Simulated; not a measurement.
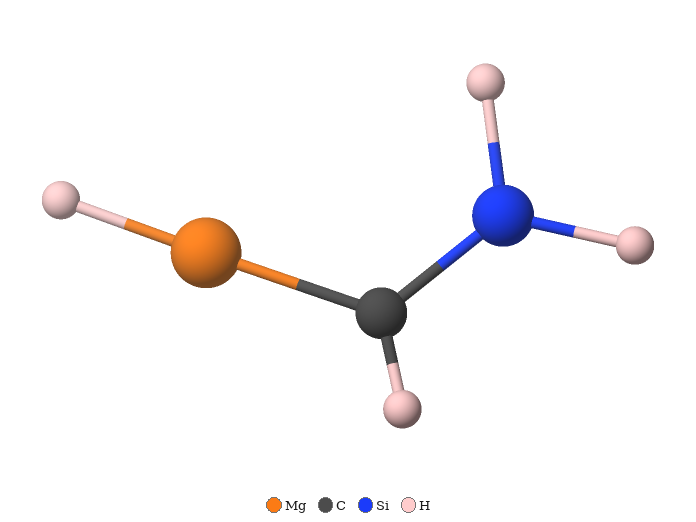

Ball-and-stick drawing of a structure. Every bond is drawn as one stick, whatever its order.

Computed geometry: PBE0-D4/def2-TZVP optimisation. No frequency run is at hand to confirm it as a minimum.

**Give the formula.**

CH₄MgSi, 7 atoms: 1 carbon, 4 hydrogen, 1 magnesium and 1 silicon.

**Count the bonded pairs by element.**

2 Si–H, 1 C–Mg, 1 C–Si, 1 C–H, 1 Mg–H. Sticks follow a distance rule.

The parts below concern this one geometry. Atoms keep their numbers from picture to picture.

**Shape**

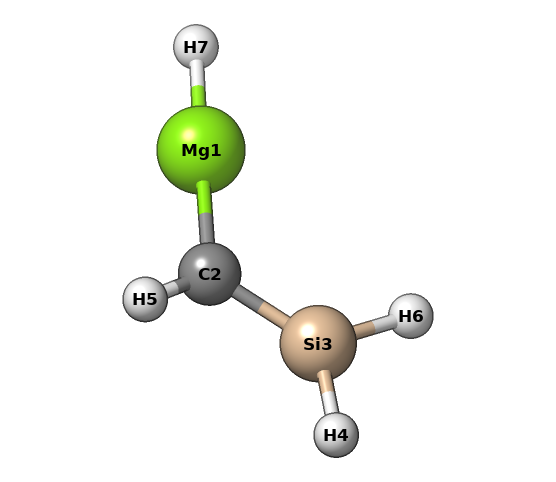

Atoms carry their numbers in the input. No frequency run is at hand to confirm it as a minimum.

**How are the neighbours of atom 2 arranged?**

C2 has 3 neighbours (Mg1 at 2.04, Si3 at 1.70, H5 at 1.09 Å); the arrangement is trigonal planar.

**What is the geometry at Si3?**

Si3 has 3 neighbours (C2 at 1.70, H4 at 1.49, H6 at 1.49 Å); the arrangement is trigonal planar.

**How are the neighbours of atom 1 arranged?**

Mg1 has 2 neighbours (C2 at 2.04, H7 at 1.70 Å); the arrangement is linear.

**Electronic properties**

No frequency run is at hand to confirm it as a minimum. Level of theory: RKS PBE0-D4/def2-TZVPP.

**Give the HOMO–LUMO gap at this level.**

5.22 eV.

**Give the dispersion correction at this level.**

−11.3 kJ/mol.

**Give the HOMO energy (Kohn–Sham orbital) at this level.**

−6.48 eV.

**Charges**

The questions are on Mulliken charges. No frequency run is at hand to confirm it as a minimum. Level of theory: RKS PBE0-D4/def2-TZVP.

List the Mulliken charges.

```tsv
atom	value (e)
Mg1	0.44
C2	−0.55
Si3	0.10
H4	−0.01
H5	0.15
H6	−0.01
H7	−0.12
```

**Dipole moment**

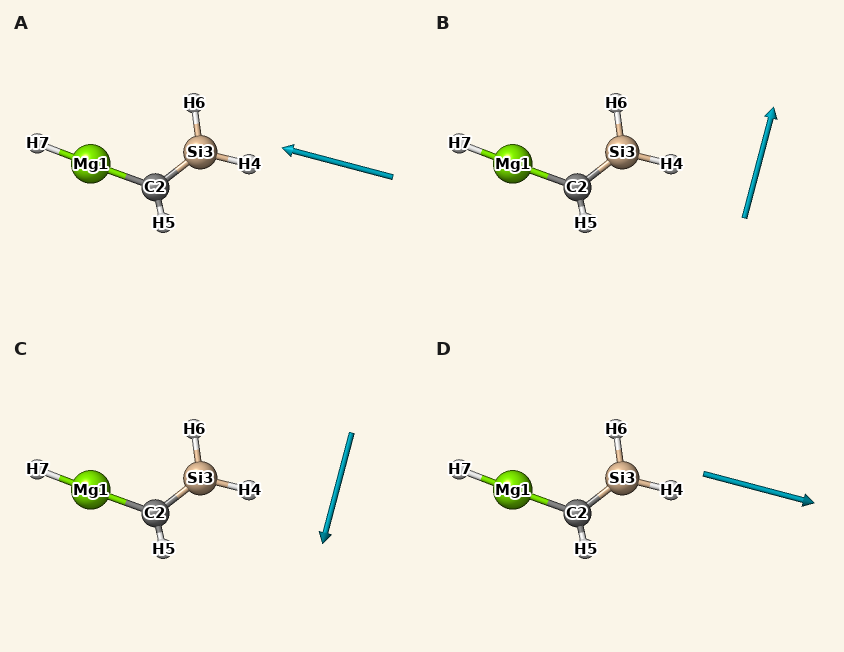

The same molecule four times, each with an arrow. No frequency run is at hand to confirm it as a minimum. Properties computed with RKS PBE0-D4/def2-TZVP.

**Which arrow points along the dipole moment, from the negative to the positive end?**

D. The dipole moment is 0.88 D; it points from the side of H7 to the side of H4 (the outermost atoms at the two ends).

Mulliken values depend strongly on the basis set and can even reverse the polarity of a bond.

Wall time of the runs with 7 atoms in the input: PBE0-D4/def2-TZVPP, 1.1 s; PBE0-D4/def2-TZVP, 8.5 s. They ran on 2 threads of Intel Xeon 6975P-C. Launch command: `dft run in.yaml --threads 2 --pin off --events-out ev --progress --plain --max-ram 4352MiB`. The times give a sense of scale, and aren't a controlled comparison. The hosts were shared with other jobs. The program was a development build.
